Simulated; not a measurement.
## Molecular dynamics of HfH₂OF₄ (part 1 of 5)

The run: molecular dynamics of HfH₂OF₄. Method and program: RHF/def2-SVPD.

It belongs to a series of runs on one base structure; here: dynamics from the highest image of the converged band. Figures and captions count atoms from 1; the log counts them from 0 in places.

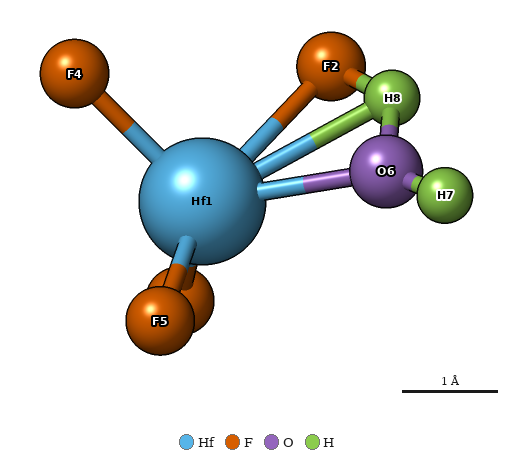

The structure as given in the input (ball-and-stick view, seen at a tilt; atoms are numbered from 1 in the order of the input). Sticks mark near contacts. Bond lengths as drawn: F–H 1.09 Å, F–Hf 1.92 to 2.22 Å, Hf–O 2.10 Å, H–Hf 2.28 Å and H–O 0.94 to 1.24 Å.

### Input
```yaml
crystal:
  periodic: [false, false, false]
  atoms:
    - { symbol: Hf, position_ang: [-0.297406, 0.0409, -0.176935] }
    - { symbol: F, position_ang: [-0.467864, 0.785531, 1.908033] }
    - { symbol: F, position_ang: [1.46011, -0.656089, 0.1362] }
    - { symbol: F, position_ang: [-0.293649, 1.821425, -0.886442] }
    - { symbol: F, position_ang: [-0.877568, -0.993767, -1.688209] }
    - { symbol: O, position_ang: [-1.895771, -0.604422, 1.020854] }
    - { symbol: H, position_ang: [-2.654047, -1.159478, 1.056815] }
    - { symbol: H, position_ang: [-1.340505, 0.136203, 1.852583] }
basis:
  gaussian: { orbitals: def2-SVPD }
hamiltonian:
  xc: hf
md:
  timestep: 0.5
  n_steps: 200
  ensemble: nve
  temperature: 300.0
  initial_velocities: maxwell_boltzmann
  seed: 4699
```

Command:
```bash
dft run input.yaml --threads 4 --pin off --max-ram 5120MiB --backend cpu --events-out ev --progress --plain --runs-dir out
```

### The program's output
```
Engine: dft, x86_64-unknown-linux-gnu
Functional definition: HF
  exchange = exact_x
  correlation = 0
1665 factors; integrals over basis functions are off by at most 2.4e-4 eV
mean field evaluation 1: about -14176.8410 eV, gradient 6.4e1 eV
mean field evaluation 2: about -14176.9202 eV, gradient 6.4e1 eV
mean field evaluation 4: about -14183.6638 eV, gradient 2.8e0 eV
mean field evaluation 8: about -14183.7066 eV, gradient 2.0e-1 eV
mean field -14183.70671278 eV, -521.2416076330 hartree, gradient 4.1e-5 eV, S^2 0.000000; 0 other end points of the search recorded, 0 dependent functions left out
the calculation of the forces begins
reference -14183.70671278 eV, -521.2416076330 hartree; 29, 29 occupied and 137, 137 virtual orbitals, 1665 factors
md step     0: t =     0.00 fs  T =   300.0 K  F+E_penalty+E_count = -14183.70671278 eV  E_kin = 0.232668 eV  conserved = -14183.47404478 eV  (36 SCF iters)
these checks for a lower state are left out or cut short: starts, cluster_reference, orbital_swaps, neighbouring_geometries, increment
1665 factors; integrals over basis functions are off by at most 2.4e-4 eV
mean field evaluation 16: about -14183.7041 eV, gradient 1.1e0 eV
mean field -14183.70624220 eV, -521.2415903394 hartree, gradient 4.2e-6 eV, S^2 0.000000; 0 other end points of the search recorded, 0 dependent functions left out
the calculation of the forces begins
reference -14183.70624220 eV, -521.2415903394 hartree; 29, 29 occupied and 137, 137 virtual orbitals, 1665 factors
md step     1: t =     0.50 fs  T =   299.4 K  F+E_penalty+E_count = -14183.70624220 eV  E_kin = 0.232198 eV  conserved = -14183.47404387 eV  (38 SCF iters)
[... from here on the SCF iterations and repeated set-up lines of each step are left out, up to the last step ...]
md step     2: t =     1.00 fs  T =   297.5 K  F+E_penalty+E_count = -14183.70479366 eV  E_kin = 0.230758 eV  conserved = -14183.47403530 eV  (38 SCF iters)
md step     3: t =     1.50 fs  T =   294.6 K  F+E_penalty+E_count = -14183.70251898 eV  E_kin = 0.228499 eV  conserved = -14183.47401985 eV  (37 SCF iters)
md step     4: t =     2.00 fs  T =   291.0 K  F+E_penalty+E_count = -14183.69968026 eV  E_kin = 0.225681 eV  conserved = -14183.47399891 eV  (37 SCF iters)
md step     5: t =     2.50 fs  T =   287.1 K  F+E_penalty+E_count = -14183.69662805 eV  E_kin = 0.222654 eV  conserved = -14183.47397409 eV  (37 SCF iters)
md step     6: t =     3.00 fs  T =   283.4 K  F+E_penalty+E_count = -14183.69377497 eV  E_kin = 0.219828 eV  conserved = -14183.47394721 eV  (37 SCF iters)
md step     7: t =     3.50 fs  T =   280.6 K  F+E_penalty+E_count = -14183.69156720 eV  E_kin = 0.217647 eV  conserved = -14183.47392010 eV  (37 SCF iters)
md step     8: t =     4.00 fs  T =   279.2 K  F+E_penalty+E_count = -14183.69045614 eV  E_kin = 0.216562 eV  conserved = -14183.47389460 eV  (37 SCF iters)
md step     9: t =     4.50 fs  T =   279.8 K  F+E_penalty+E_count = -14183.69087039 eV  E_kin = 0.216998 eV  conserved = -14183.47387260 eV  (37 SCF iters)
md step    10: t =     5.00 fs  T =   282.8 K  F+E_penalty+E_count = -14183.69318806 eV  E_kin = 0.219332 eV  conserved = -14183.47385643 eV  (37 SCF iters)
md step    11: t =     5.50 fs  T =   288.6 K  F+E_penalty+E_count = -14183.69770696 eV  E_kin = 0.223859 eV  conserved = -14183.47384791 eV  (38 SCF iters)
md step    12: t =     6.00 fs  T =   297.5 K  F+E_penalty+E_count = -14183.70461403 eV  E_kin = 0.230764 eV  conserved = -14183.47385032 eV  (37 SCF iters)
md step    13: t =     6.50 fs  T =   309.6 K  F+E_penalty+E_count = -14183.71394419 eV  E_kin = 0.240076 eV  conserved = -14183.47386770 eV  (38 SCF iters)
md step    14: t =     7.00 fs  T =   324.4 K  F+E_penalty+E_count = -14183.72552802 eV  E_kin = 0.251623 eV  conserved = -14183.47390503 eV  (38 SCF iters)
md step    15: t =     7.50 fs  T =   341.6 K  F+E_penalty+E_count = -14183.73892650 eV  E_kin = 0.264959 eV  conserved = -14183.47396733 eV  (37 SCF iters)
md step    16: t =     8.00 fs  T =   360.1 K  F+E_penalty+E_count = -14183.75336747 eV  E_kin = 0.279311 eV  conserved = -14183.47405680 eV  (37 SCF iters)
md step    17: t =     8.50 fs  T =   378.5 K  F+E_penalty+E_count = -14183.76772373 eV  E_kin = 0.293556 eV  conserved = -14183.47416810 eV  (37 SCF iters)
md step    18: t =     9.00 fs  T =   395.0 K  F+E_penalty+E_count = -14183.78059960 eV  E_kin = 0.306316 eV  conserved = -14183.47428339 eV  (38 SCF iters)
md step    19: t =     9.50 fs  T =   407.7 K  F+E_penalty+E_count = -14183.79059205 eV  E_kin = 0.316220 eV  conserved = -14183.47437215 eV  (38 SCF iters)
md step    20: t =    10.00 fs  T =   415.6 K  F+E_penalty+E_count = -14183.79672099 eV  E_kin = 0.322320 eV  conserved = -14183.47440136 eV  (37 SCF iters)
md step    21: t =    10.50 fs  T =   418.4 K  F+E_penalty+E_count = -14183.79887183 eV  E_kin = 0.324515 eV  conserved = -14183.47435730 eV  (37 SCF iters)
md step    22: t =    11.00 fs  T =   417.3 K  F+E_penalty+E_count = -14183.79794401 eV  E_kin = 0.323679 eV  conserved = -14183.47426533 eV  (37 SCF iters)
md step    23: t =    11.50 fs  T =   414.2 K  F+E_penalty+E_count = -14183.79545205 eV  E_kin = 0.321270 eV  conserved = -14183.47418251 eV  (37 SCF iters)
md step    24: t =    12.00 fs  T =   410.7 K  F+E_penalty+E_count = -14183.79270319 eV  E_kin = 0.318546 eV  conserved = -14183.47415764 eV  (37 SCF iters)
md step    25: t =    12.50 fs  T =   407.4 K  F+E_penalty+E_count = -14183.79012439 eV  E_kin = 0.315936 eV  conserved = -14183.47418864 eV  (36 SCF iters)
md step    26: t =    13.00 fs  T =   403.7 K  F+E_penalty+E_count = -14183.78732523 eV  E_kin = 0.313103 eV  conserved = -14183.47422181 eV  (37 SCF iters)
md step    27: t =    13.50 fs  T =   399.3 K  F+E_penalty+E_count = -14183.78390047 eV  E_kin = 0.309706 eV  conserved = -14183.47419467 eV  (36 SCF iters)
md step    28: t =    14.00 fs  T =   394.9 K  F+E_penalty+E_count = -14183.78035311 eV  E_kin = 0.306269 eV  conserved = -14183.47408363 eV  (37 SCF iters)
md step    29: t =    14.50 fs  T =   392.7 K  F+E_penalty+E_count = -14183.77845601 eV  E_kin = 0.304540 eV  conserved = -14183.47391573 eV  (36 SCF iters)
md step    30: t =    15.00 fs  T =   396.0 K  F+E_penalty+E_count = -14183.78084629 eV  E_kin = 0.307096 eV  conserved = -14183.47375013 eV  (36 SCF iters)
md step    31: t =    15.50 fs  T =   408.1 K  F+E_penalty+E_count = -14183.79011898 eV  E_kin = 0.316470 eV  conserved = -14183.47364876 eV  (36 SCF iters)
md step    32: t =    16.00 fs  T =   430.9 K  F+E_penalty+E_count = -14183.80785836 eV  E_kin = 0.334203 eV  conserved = -14183.47365510 eV  (36 SCF iters)
md step    33: t =    16.50 fs  T =   464.4 K  F+E_penalty+E_count = -14183.83395348 eV  E_kin = 0.360171 eV  conserved = -14183.47378230 eV  (36 SCF iters)
md step    34: t =    17.00 fs  T =   505.9 K  F+E_penalty+E_count = -14183.86639804 eV  E_kin = 0.392390 eV  conserved = -14183.47400765 eV  (36 SCF iters)
md step    35: t =    17.50 fs  T =   551.1 K  F+E_penalty+E_count = -14183.90166625 eV  E_kin = 0.427394 eV  conserved = -14183.47427262 eV  (36 SCF iters)
md step    36: t =    18.00 fs  T =   594.6 K  F+E_penalty+E_count = -14183.93565287 eV  E_kin = 0.461159 eV  conserved = -14183.47449351 eV  (36 SCF iters)
md step    37: t =    18.50 fs  T =   632.3 K  F+E_penalty+E_count = -14183.96498096 eV  E_kin = 0.490390 eV  conserved = -14183.47459133 eV  (36 SCF iters)
md step    38: t =    19.00 fs  T =   662.3 K  F+E_penalty+E_count = -14183.98818955 eV  E_kin = 0.513651 eV  conserved = -14183.47453843 eV  (36 SCF iters)
md step    39: t =    19.50 fs  T =   685.6 K  F+E_penalty+E_count = -14184.00610033 eV  E_kin = 0.531708 eV  conserved = -14183.47439235 eV  (36 SCF iters)
md step    40: t =    20.00 fs  T =   704.8 K  F+E_penalty+E_count = -14184.02090584 eV  E_kin = 0.546634 eV  conserved = -14183.47427229 eV  (37 SCF iters)
md step    41: t =    20.50 fs  T =   722.2 K  F+E_penalty+E_count = -14184.03437680 eV  E_kin = 0.560103 eV  conserved = -14183.47427360 eV  (37 SCF iters)
md step    42: t =    21.00 fs  T =   737.6 K  F+E_penalty+E_count = -14184.04645090 eV  E_kin = 0.572061 eV  conserved = -14183.47439036 eV  (36 SCF iters)
md step    43: t =    21.50 fs  T =   748.9 K  F+E_penalty+E_count = -14184.05531777 eV  E_kin = 0.580794 eV  conserved = -14183.47452424 eV  (36 SCF iters)
md step    44: t =    22.00 fs  T =   753.4 K  F+E_penalty+E_count = -14184.05887933 eV  E_kin = 0.584312 eV  conserved = -14183.47456738 eV  (36 SCF iters)
md step    45: t =    22.50 fs  T =   750.3 K  F+E_penalty+E_count = -14184.05638932 eV  E_kin = 0.581914 eV  conserved = -14183.47447566 eV  (36 SCF iters)
md step    46: t =    23.00 fs  T =   741.3 K  F+E_penalty+E_count = -14184.04917483 eV  E_kin = 0.574896 eV  conserved = -14183.47427884 eV  (37 SCF iters)
md step    47: t =    23.50 fs  T =   730.0 K  F+E_penalty+E_count = -14184.04022850 eV  E_kin = 0.566182 eV  conserved = -14183.47404674 eV  (36 SCF iters)
md step    48: t =    24.00 fs  T =   721.1 K  F+E_penalty+E_count = -14184.03314366 eV  E_kin = 0.559292 eV  conserved = -14183.47385146 eV  (36 SCF iters)
md step    49: t =    24.50 fs  T =   718.5 K  F+E_penalty+E_count = -14184.03097489 eV  E_kin = 0.557230 eV  conserved = -14183.47374528 eV  (37 SCF iters)
md step    50: t =    25.00 fs  T =   724.2 K  F+E_penalty+E_count = -14184.03539405 eV  E_kin = 0.561642 eV  conserved = -14183.47375219 eV  (36 SCF iters)
md step    51: t =    25.50 fs  T =   738.1 K  F+E_penalty+E_count = -14184.04630231 eV  E_kin = 0.572438 eV  conserved = -14183.47386468 eV  (36 SCF iters)
md step    52: t =    26.00 fs  T =   758.1 K  F+E_penalty+E_count = -14184.06196908 eV  E_kin = 0.587929 eV  conserved = -14183.47403981 eV  (37 SCF iters)
md step    53: t =    26.50 fs  T =   780.8 K  F+E_penalty+E_count = -14184.07973919 eV  E_kin = 0.605537 eV  conserved = -14183.47420244 eV  (36 SCF iters)
md step    54: t =    27.00 fs  T =   803.2 K  F+E_penalty+E_count = -14184.09722204 eV  E_kin = 0.622954 eV  conserved = -14183.47426818 eV  (36 SCF iters)
md step    55: t =    27.50 fs  T =   824.4 K  F+E_penalty+E_count = -14184.11355819 eV  E_kin = 0.639362 eV  conserved = -14183.47419585 eV  (36 SCF iters)
md step    56: t =    28.00 fs  T =   845.7 K  F+E_penalty+E_count = -14184.12996114 eV  E_kin = 0.655918 eV  conserved = -14183.47404339 eV  (36 SCF iters)
md step    57: t =    28.50 fs  T =   870.1 K  F+E_penalty+E_count = -14184.14876233 eV  E_kin = 0.674801 eV  conserved = -14183.47396143 eV  (36 SCF iters)
md step    58: t =    29.00 fs  T =   898.8 K  F+E_penalty+E_count = -14184.17115083 eV  E_kin = 0.697064 eV  conserved = -14183.47408641 eV  (36 SCF iters)
md step    59: t =    29.50 fs  T =   929.4 K  F+E_penalty+E_count = -14184.19520750 eV  E_kin = 0.720796 eV  conserved = -14183.47441126 eV  (36 SCF iters)
md step    60: t =    30.00 fs  T =   955.8 K  F+E_penalty+E_count = -14184.21605964 eV  E_kin = 0.741284 eV  conserved = -14183.47477588 eV  (36 SCF iters)
md step    61: t =    30.50 fs  T =   971.3 K  F+E_penalty+E_count = -14184.22826504 eV  E_kin = 0.753271 eV  conserved = -14183.47499387 eV  (38 SCF iters)
md step    62: t =    31.00 fs  T =   971.7 K  F+E_penalty+E_count = -14184.22860339 eV  E_kin = 0.753622 eV  conserved = -14183.47498149 eV  (36 SCF iters)
md step    63: t =    31.50 fs  T =   957.5 K  F+E_penalty+E_count = -14184.21738101 eV  E_kin = 0.742599 eV  conserved = -14183.47478164 eV  (36 SCF iters)
md step    64: t =    32.00 fs  T =   932.6 K  F+E_penalty+E_count = -14184.19782339 eV  E_kin = 0.723318 eV  conserved = -14183.47450520 eV  (36 SCF iters)
md step    65: t =    32.50 fs  T =   902.7 K  F+E_penalty+E_count = -14184.17437490 eV  E_kin = 0.700111 eV  conserved = -14183.47426400 eV  (36 SCF iters)
md step    66: t =    33.00 fs  T =   872.7 K  F+E_penalty+E_count = -14184.15093223 eV  E_kin = 0.676800 eV  conserved = -14183.47413212 eV  (37 SCF iters)
md step    67: t =    33.50 fs  T =   845.2 K  F+E_penalty+E_count = -14184.12965016 eV  E_kin = 0.655517 eV  conserved = -14183.47413322 eV  (36 SCF iters)
md step    68: t =    34.00 fs  T =   820.5 K  F+E_penalty+E_count = -14184.11057297 eV  E_kin = 0.636337 eV  conserved = -14183.47423637 eV  (37 SCF iters)
md step    69: t =    34.50 fs  T =   796.6 K  F+E_penalty+E_count = -14184.09216034 eV  E_kin = 0.617801 eV  conserved = -14183.47435909 eV  (37 SCF iters)
md step    70: t =    35.00 fs  T =   771.4 K  F+E_penalty+E_count = -14184.07262581 eV  E_kin = 0.598236 eV  conserved = -14183.47438983 eV  (36 SCF iters)
md step    71: t =    35.50 fs  T =   744.5 K  F+E_penalty+E_count = -14184.05167535 eV  E_kin = 0.577429 eV  conserved = -14183.47424594 eV  (36 SCF iters)
md step    72: t =    36.00 fs  T =   719.2 K  F+E_penalty+E_count = -14184.03171039 eV  E_kin = 0.557756 eV  conserved = -14183.47395417 eV  (36 SCF iters)
md step    73: t =    36.50 fs  T =   700.9 K  F+E_penalty+E_count = -14184.01730864 eV  E_kin = 0.543626 eV  conserved = -14183.47368303 eV  (36 SCF iters)
md step    74: t =    37.00 fs  T =   694.9 K  F+E_penalty+E_count = -14184.01260929 eV  E_kin = 0.538961 eV  conserved = -14183.47364808 eV  (36 SCF iters)
md step    75: t =    37.50 fs  T =   701.6 K  F+E_penalty+E_count = -14184.01809736 eV  E_kin = 0.544167 eV  conserved = -14183.47393010 eV  (36 SCF iters)
md step    76: t =    38.00 fs  T =   715.7 K  F+E_penalty+E_count = -14184.02943175 eV  E_kin = 0.555043 eV  conserved = -14183.47438922 eV  (36 SCF iters)
md step    77: t =    38.50 fs  T =   728.2 K  F+E_penalty+E_count = -14184.03953109 eV  E_kin = 0.564753 eV  conserved = -14183.47477821 eV  (36 SCF iters)
md step    78: t =    39.00 fs  T =   731.6 K  F+E_penalty+E_count = -14184.04229209 eV  E_kin = 0.567363 eV  conserved = -14183.47492879 eV  (36 SCF iters)
md step    79: t =    39.50 fs  T =   722.6 K  F+E_penalty+E_count = -14184.03521533 eV  E_kin = 0.560383 eV  conserved = -14183.47483280 eV  (37 SCF iters)
md step    80: t =    40.00 fs  T =   702.8 K  F+E_penalty+E_count = -14184.01964327 eV  E_kin = 0.545048 eV  conserved = -14183.47459477 eV  (37 SCF iters)
md step    81: t =    40.50 fs  T =   676.8 K  F+E_penalty+E_count = -14183.99920863 eV  E_kin = 0.524862 eV  conserved = -14183.47434664 eV  (36 SCF iters)
md step    82: t =    41.00 fs  T =   649.3 K  F+E_penalty+E_count = -14183.97777528 eV  E_kin = 0.503587 eV  conserved = -14183.47418865 eV  (38 SCF iters)
md step    83: t =    41.50 fs  T =   623.6 K  F+E_penalty+E_count = -14183.95782225 eV  E_kin = 0.483655 eV  conserved = -14183.47416695 eV  (37 SCF iters)
md step    84: t =    42.00 fs  T =   600.1 K  F+E_penalty+E_count = -14183.93968995 eV  E_kin = 0.465422 eV  conserved = -14183.47426777 eV  (36 SCF iters)
md step    85: t =    42.50 fs  T =   576.9 K  F+E_penalty+E_count = -14183.92181471 eV  E_kin = 0.447397 eV  conserved = -14183.47441741 eV  (37 SCF iters)
md step    86: t =    43.00 fs  T =   551.1 K  F+E_penalty+E_count = -14183.90193257 eV  E_kin = 0.427436 eV  conserved = -14183.47449630 eV  (36 SCF iters)
md step    87: t =    43.50 fs  T =   521.7 K  F+E_penalty+E_count = -14183.87896457 eV  E_kin = 0.404576 eV  conserved = -14183.47438858 eV  (36 SCF iters)
md step    88: t =    44.00 fs  T =   490.9 K  F+E_penalty+E_count = -14183.85475364 eV  E_kin = 0.380684 eV  conserved = -14183.47406919 eV  (36 SCF iters)
md step    89: t =    44.50 fs  T =   465.0 K  F+E_penalty+E_count = -14183.83433306 eV  E_kin = 0.360663 eV  conserved = -14183.47366999 eV  (36 SCF iters)
md step    90: t =    45.00 fs  T =   451.8 K  F+E_penalty+E_count = -14183.82384069 eV  E_kin = 0.350416 eV  conserved = -14183.47342450 eV  (36 SCF iters)
md step    91: t =    45.50 fs  T =   455.8 K  F+E_penalty+E_count = -14183.82701082 eV  E_kin = 0.353525 eV  conserved = -14183.47348561 eV  (37 SCF iters)
md step    92: t =    46.00 fs  T =   476.0 K  F+E_penalty+E_count = -14183.84292264 eV  E_kin = 0.369134 eV  conserved = -14183.47378908 eV  (37 SCF iters)
md step    93: t =    46.50 fs  T =   506.5 K  F+E_penalty+E_count = -14183.86694573 eV  E_kin = 0.392824 eV  conserved = -14183.47412215 eV  (37 SCF iters)
md step    94: t =    47.00 fs  T =   541.0 K  F+E_penalty+E_count = -14183.89390952 eV  E_kin = 0.419599 eV  conserved = -14183.47431021 eV  (36 SCF iters)
md step    95: t =    47.50 fs  T =   575.7 K  F+E_penalty+E_count = -14183.92080046 eV  E_kin = 0.446481 eV  conserved = -14183.47431928 eV  (36 SCF iters)
md step    96: t =    48.00 fs  T =   610.1 K  F+E_penalty+E_count = -14183.94739230 eV  E_kin = 0.473170 eV  conserved = -14183.47422259 eV  (37 SCF iters)
md step    97: t =    48.50 fs  T =   646.1 K  F+E_penalty+E_count = -14183.97518782 eV  E_kin = 0.501067 eV  conserved = -14183.47412081 eV  (36 SCF iters)
md step    98: t =    49.00 fs  T =   685.6 K  F+E_penalty+E_count = -14184.00583598 eV  E_kin = 0.531744 eV  conserved = -14183.47409245 eV  (36 SCF iters)
md step    99: t =    49.50 fs  T =   729.4 K  F+E_penalty+E_count = -14184.03983717 eV  E_kin = 0.565658 eV  conserved = -14183.47417920 eV  (36 SCF iters)
md step   100: t =    50.00 fs  T =   775.5 K  F+E_penalty+E_count = -14184.07583829 eV  E_kin = 0.601457 eV  conserved = -14183.47438136 eV  (37 SCF iters)
md step   101: t =    50.50 fs  T =   820.0 K  F+E_penalty+E_count = -14184.11062244 eV  E_kin = 0.635970 eV  conserved = -14183.47465196 eV  (36 SCF iters)
md step   102: t =    51.00 fs  T =   857.4 K  F+E_penalty+E_count = -14184.13987635 eV  E_kin = 0.664979 eV  conserved = -14183.47489738 eV  (36 SCF iters)
md step   103: t =    51.50 fs  T =   882.8 K  F+E_penalty+E_count = -14184.15968609 eV  E_kin = 0.684683 eV  conserved = -14183.47500314 eV  (38 SCF iters)
md step   104: t =    52.00 fs  T =   894.1 K  F+E_penalty+E_count = -14184.16831501 eV  E_kin = 0.693421 eV  conserved = -14183.47489436 eV  (36 SCF iters)
md step   105: t =    52.50 fs  T =   893.2 K  F+E_penalty+E_count = -14184.16732960 eV  E_kin = 0.692728 eV  conserved = -14183.47460174 eV  (36 SCF iters)
md step   106: t =    53.00 fs  T =   885.6 K  F+E_penalty+E_count = -14184.16111841 eV  E_kin = 0.686852 eV  conserved = -14183.47426618 eV  (37 SCF iters)
md step   107: t =    53.50 fs  T =   877.7 K  F+E_penalty+E_count = -14184.15478652 eV  E_kin = 0.680741 eV  conserved = -14183.47404521 eV  (37 SCF iters)
md step   108: t =    54.00 fs  T =   873.9 K  F+E_penalty+E_count = -14184.15179477 eV  E_kin = 0.677798 eV  conserved = -14183.47399688 eV  (36 SCF iters)
md step   109: t =    54.50 fs  T =   875.5 K  F+E_penalty+E_count = -14184.15303117 eV  E_kin = 0.678974 eV  conserved = -14183.47405694 eV  (37 SCF iters)
md step   110: t =    55.00 fs  T =   881.4 K  F+E_penalty+E_count = -14184.15768556 eV  E_kin = 0.683565 eV  conserved = -14183.47412035 eV  (36 SCF iters)
md step   111: t =    55.50 fs  T =   890.6 K  F+E_penalty+E_count = -14184.16480190 eV  E_kin = 0.690676 eV  conserved = -14183.47412630 eV  (37 SCF iters)
md step   112: t =    56.00 fs  T =   902.8 K  F+E_penalty+E_count = -14184.17424722 eV  E_kin = 0.700168 eV  conserved = -14183.47407901 eV  (37 SCF iters)
```

Run time: the run behind this (8 atoms in its input) took 7.7 min of wall time on 4 threads of AMD EPYC 7R43 (Zen 3), with a peak memory of 0.54 GiB. The host was shared, so the time is rough. The program was a development build.
